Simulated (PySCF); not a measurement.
# TcO₂⁺: structure of the triplet

The task is one start of a wider search on TcO₂⁺: the triplet, from a side-on start. It is relaxed, tested by its Hessian and followed downhill if it is a saddle.

Method: PBE0, basis Tc def2-TZVP with ECP28, O def2-TZVP, scalar-relativistic core potentials, no spin–orbit coupling, density fitting; program: PySCF 2.14.0.

### 1 The starting structure

3 atoms, charge 1, spin multiplicity 3.

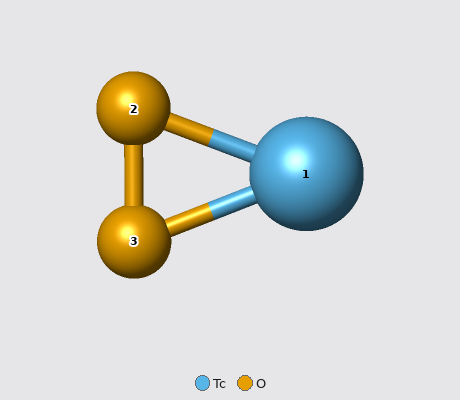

The starting geometry (technetium blue, oxygen amber); atoms are numbered from 1 in the order of the file.

Coordinates in bohr (charge 1 multiplicity 3):
```
Tc    0.0000    0.0000    0.0000
O     1.3228    0.0000    3.4357
O    -1.3228    0.0000    3.4357
```

### 2 The SCF at the typed geometry

One driver script runs all steps and calls PySCF; scf.py shows how it sets up the SCF of each step. The optimiser is the driver's own. After this first run the driver tries any further starts and a stability analysis.

scf.py

```python
from pyscf import gto, scf, dft
mol = gto.M(atom='''
Tc     0.000000     0.000000     0.000000
O      0.700000     0.000000     1.818099
O     -0.700000     0.000000     1.818099''',
    basis={'Tc': 'def2-TZVP', 'O': 'def2-TZVP'},
    ecp={'Tc': 'def2-TZVP'},
    charge=1, spin=2)
mf = dft.UKS(mol, xc='PBE0')
mf.grids.atom_grid = (50, 194)
aux = {'Tc': 'def2-universal-JKFIT', 'O': 'def2-universal-JKFIT'}
mf = mf.density_fit(auxbasis=aux)
mf.conv_tol = 1e-08
mf.diis_space = 10
mf.max_cycle = 60
mf.init_guess = 'minao'
mf.verbose = 4
mf.kernel()
```

The run is started by

```sh
$ OMP_NUM_THREADS=2 python axn.py task.json out
```

What it wrote:

```text
init E= -223.991406504206
[... the frontier-level lines of each cycle are left out ...]
cycle= 1 E= -230.598790165828  delta_E= -6.61  |g|= 0.358  |ddm|= 2.85
cycle= 2 E= -229.357005868676  delta_E= 1.24  |g|=  1.7  |ddm|= 1.23
cycle= 3 E= -230.634494640015  delta_E= -1.28  |g|= 0.214  |ddm|= 1.17
cycle= 4 E= -230.652867275984  delta_E= -0.0184  |g|= 0.0371  |ddm|= 0.141
cycle= 5 E= -230.65379502324  delta_E= -0.000928  |g|= 0.0132  |ddm|= 0.0438
cycle= 6 E= -230.654216261047  delta_E= -0.000421  |g|= 0.00783  |ddm|= 0.0278
cycle= 7 E= -230.65479607896  delta_E= -0.00058  |g|= 0.00911  |ddm|= 0.0379
cycle= 8 E= -230.654477546026  delta_E= 0.000319  |g|= 0.00822  |ddm|= 0.0215
cycle= 9 E= -230.654118379759  delta_E= 0.000359  |g|= 0.0061  |ddm|= 0.0497
cycle= 10 E= -230.654236748353  delta_E= -0.000118  |g|= 0.00315  |ddm|= 0.0349
cycle= 11 E= -230.654302939009  delta_E= -6.62e-05  |g|= 0.00237  |ddm|= 0.0313
cycle= 12 E= -230.654306814399  delta_E= -3.88e-06  |g|= 0.000883  |ddm|= 0.00553
cycle= 13 E= -230.65430802036  delta_E= -1.21e-06  |g|= 0.000213  |ddm|= 0.00292
cycle= 14 E= -230.654308225834  delta_E= -2.05e-07  |g|= 0.000159  |ddm|= 0.00124
cycle= 15 E= -230.654308297161  delta_E= -7.13e-08  |g|= 6.75e-05  |ddm|= 0.000983
cycle= 16 E= -230.654308300237  delta_E= -3.08e-09  |g|= 1.42e-05  |ddm|= 0.000119
Extra cycle  E= -230.654308300818  delta_E= -5.81e-10  |g|= 9.94e-06  |ddm|= 4.16e-05
converged SCF energy = -230.654308300818  <S^2> = 2.0544364  2S+1 = 3.036074
```

This step, with its further starts and checks, needed 16 s of wall time on 2 threads of Arm Neoverse V1, shared host.

Energies from each starting density:

| start | energy (Eh) |
| --- | --- |
| the minimal-basis guess | -230.654308 |
| a thermally smeared density | -230.684894 |
| a smeared PBE density | -230.684894 |

The first run landed in a state that is too high. Following the other starts and the instabilities gains 80.3 kJ/mol (-230.68489 Eh), and the work goes on from there.

### 3 Relaxing the triplet from the side-on start

The program finds C2v symmetry in the start, which this walk keeps. The walk stops when the largest gradient is under 0.0003 Eh/bohr and the energy has settled too.

scf.py, as its differences from that of step 2:

```diff
@@ -3,3 +3,3 @@
-Tc     0.000000     0.000000     0.000000
-O      0.700000     0.000000     1.818099
-O     -0.700000     0.000000     1.818099''',
+Tc     0.000000     0.000000    -0.444324
+O      0.700000    -0.000000     1.373775
+O     -0.700000     0.000000     1.373775''',
@@ -16 +15,0 @@
-mf.init_guess = 'minao'
```

The optimiser's trace:

| step | energy (Eh) | change (kJ/mol) | largest symmetric gradient (Eh/bohr) |
| --- | --- | --- | --- |
| 0 | -230.684894 | 0.00 | 0.07984 |
| 1 | -230.694760 | -25.90 | 0.02900 |
| 2 | -230.695492 | -27.83 | 0.01027 |
| 3 | -230.695669 | -28.29 | 0.00300 |
| 4 | -230.695698 | -28.37 | 0.00097 |
| 5 | -230.695701 | -28.37 | 0.00027 |

The walk took 14 s.

Positions (Å) and forces (eV/Å) along the way:

```
step 0
Tc   0.000   0.000  -0.444   0.000   0.000   0.471
O    0.700   0.000   1.374  -4.106   0.000  -0.236
O   -0.700   0.000   1.374   4.106   0.000  -0.236
step 1
Tc   0.000   0.000  -0.452   0.000   0.000  -0.742
O    0.624   0.000   1.378   1.491   0.000   0.371
O   -0.624   0.000   1.378  -1.491   0.000   0.371
step 3
Tc   0.000   0.000  -0.463   0.000   0.000  -0.154
O    0.637   0.000   1.383  -0.076   0.000   0.077
O   -0.637   0.000   1.383   0.076   0.000   0.077
step 5
Tc   0.000   0.000  -0.469   0.000   0.000  -0.008
O    0.636   0.000   1.386   0.014   0.000   0.004
O   -0.636   0.000   1.386  -0.014   0.000   0.004
```

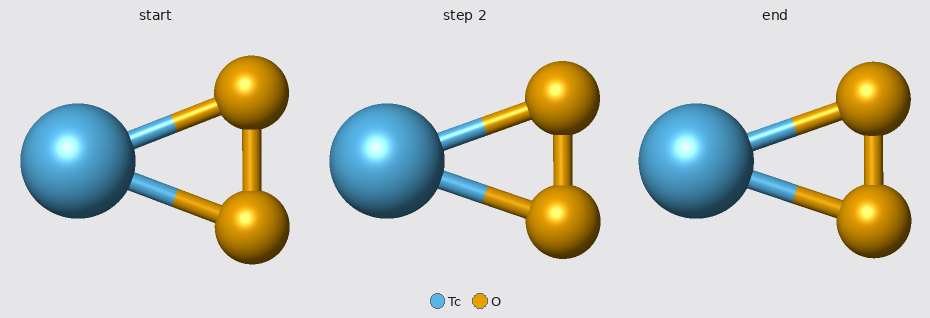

Start and end of the relaxation, with a step between.

End point (C2v, 5 steps, 28.4 kJ/mol gained): O–O 1.272 Å, Tc–O 1.960 Å (×2); O–O–Tc 71.1° (×2), O–Tc–O 37.8°.

### 4 Vibrations and properties at this point

The point is checked on the finer grid, and tightened if its gradient asks for it. The Hessian and the dipole derivatives come from central differences of analytic gradients, with steps of 0.02 bohr.

scf.py, as its differences from that of step 3:

```diff
@@ -3,3 +3,3 @@
-Tc     0.000000     0.000000    -0.444324
-O      0.700000    -0.000000     1.373775
-O     -0.700000     0.000000     1.373775''',
+Tc     0.000000     0.000000    -0.453338
+O      0.635887    -0.000000     1.401300
+O     -0.635887     0.000000     1.401300''',
@@ -10 +10 @@
-mf.grids.atom_grid = (50, 194)
+mf.grids.atom_grid = (75, 302)
@@ -13 +13 @@
-mf.conv_tol = 1e-08
+mf.conv_tol = 1e-10
```

The driver hands on the density of the step before, so the log starts near convergence.

SCF at the final geometry:

```text
init E= -230.695656263622
[... the frontier-level lines of each cycle are left out ...]
cycle= 1 E= -230.695656263608  delta_E= 1.4e-11  |g|= 8.87e-06  |ddm|= 9.71e-06
Extra cycle  E= -230.695656263406  delta_E= 2.02e-10  |g|= 2.36e-05  |ddm|= 1.98e-05
converged SCF energy = -230.695656263406  <S^2> = 2.9038975  2S+1 = 3.5518432
```

The whole step took 41 s.

Geometry: C2v; O–O 1.272 Å, Tc–O 1.961 Å (×2); O–O–Tc 71.1° (×2), O–Tc–O 37.8°.

Modes, for the most abundant isotopes:

```
symmetry  ω (cm⁻¹)  IR (km/mol)
      b2       326          4.4
      a1       443          0.7
      a1      1324         63.5
```

No imaginary mode, so this is a minimum.

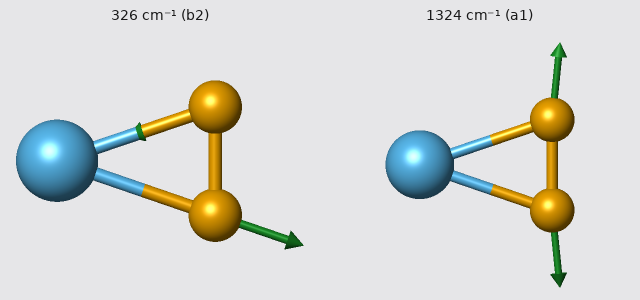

How the atoms move in 2 of the modes.

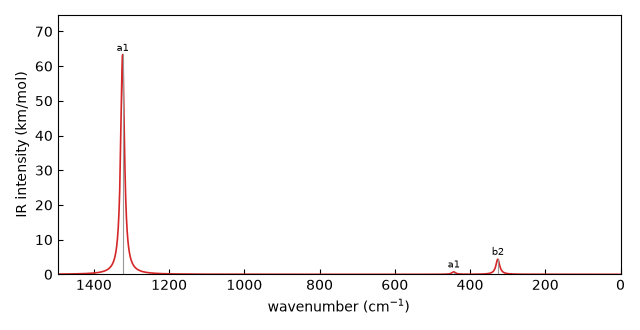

The harmonic infrared spectrum (widths in cm⁻¹). Lines are broadened to a width of 12 cm⁻¹ (Lorentzian).

Properties at this point:

```
Dipole moment about the centre of mass                          : 3.34 D
Highest occupied level                                          : -12.45 eV
Lowest empty level                                              : -9.89 eV
Rotational constants                                            : 1.303, 0.2028, 0.1755 cm⁻¹
Zero-point energy                                               : 12.5 kJ/mol
Principal polarisabilities                                      : 22.6, 27.0, 34.8 bohr³
Principal traceless quadrupole moments about the centre of mass : -2.79, -1.70, 4.49 D Å
Entropy at 298.15 K and 1 bar (electronic part: spin only)      : 278.4 J/(mol K)
Heat capacity Cp at 298.15 K                                    : 46.4 J/(mol K)
Enthalpy at 298.15 K above 0 K                                  : 11.67 kJ/mol
Rotational symmetry number                                      : 2
Spin squared ⟨S²⟩                                               : 2.904
```

Populations by atom (charges in e):

```csv
atom,Mulliken,Löwdin,polar tensor,spin (Mulliken),Mayer order to Tc1
Tc1,1.10,0.87,1.03,3.10,–
"O2,3",-0.05,0.06,-0.02,-0.55,0.78
```

Mulliken populations on Tc1 (outside its core potential): s 2.19, p 6.07, d 5.63, f 0.01.

### 5 Outcome

| quantity | value |
| --- | --- |
| minimum | broken-symmetry (Ms = 1), C2v |
| geometry | O–O 1.272 Å, Tc–O 1.961 Å (×2); O–O–Tc 71.1° (×2), O–Tc–O 37.8° |
| wavenumbers (cm⁻¹) | 326 (b2), 443 (a1), 1324 (a1) |
| dipole moment (centre of mass) | 3.34 D |
| highest occupied, lowest empty level (either spin) | -12.45, -9.89 eV |
| polar-tensor charge of Tc1 | +1.03 e |
| zero-point energy | 12.5 kJ/mol |
| entropy at 298.15 K | 278.4 J/(mol K) |
| ⟨S²⟩ | 2.904 |

The side-on start keeps its C2v symmetry and ends in a minimum. The determinant is spin-contaminated (⟨S²⟩ = 2.90 against 2.00), so it is no pure spin state. The strongest infrared band lies at 1324 cm⁻¹ (a1). The first SCF alone would have been 80 kJ/mol too high. Other starts or spin states, not run here, may lie lower. The determinant is spin-contaminated (⟨S²⟩ = 2.90, pure value 2.00). One determinant may miss the lowest occupation of an open d or f shell.

The search up to here took 71 s.
